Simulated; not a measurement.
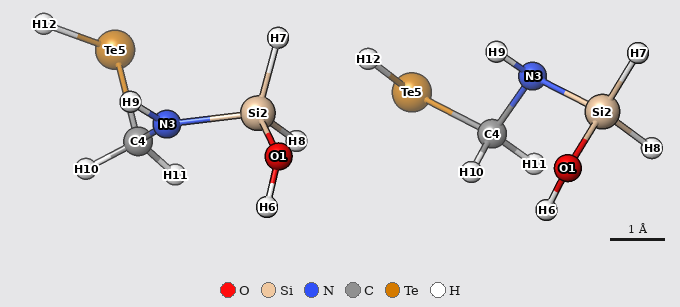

Two geometries of CH7NOSiTe, drawn at one scale. One is the start of a relaxation, the other its converged end. A ball-and-stick model, seen at a tilt.

Theory: RKS revPBE/def2-SVP. (no spin polarisation; force threshold 0.015 eV/Å; at most 40 steps)

> Which of the two is the end point?

The left one is the relaxed one. The run was meant to prepare an end point of a later path (torsion) calculation, from a guessed geometry; whether the relaxed structure still is that end point isn't judged here. The atom that moves furthest after the best rigid fit is H6 (1.39 Å). By element the largest moves are H 1.39 Å, Te 1.16 Å, N 1.16 Å, O 1.03 Å, C 0.30 Å, Si 0.10 Å. Among the contacts that change: C4–Te5 2.072 → 2.297 Å, N3–C4 1.524 → 1.423 Å, Si2–H8 1.455 → 1.506 Å, C4–H11 1.153 → 1.107 Å. Bond angles that change, for instance: Si2–N3–C4 112.4° → 126.7°, Te5–C4–H11 111.8° → 101.4°, Te5–C4–H10 112.2° → 102.7°. Over 31 accepted moves (32 points after the start) the energy falls by 73.4 kJ/mol. Largest force component: 2.6 eV/Å at the start, 0.014 eV/Å at the end. The line search rejected the trial step at point 12 of the run, counted from 0.

The revPBE/def2-SVP relaxation behind this (12 atoms in its input) took 1.8 min on 2 threads of Arm Neoverse V1, with a peak memory of 0.18 GiB. The command was `dft run input.yaml --threads 2 --pin off --max-ram 3072MiB --backend cpu --events-out ev --progress --plain --runs-dir out`. The host was shared with other jobs. The program was a development build.
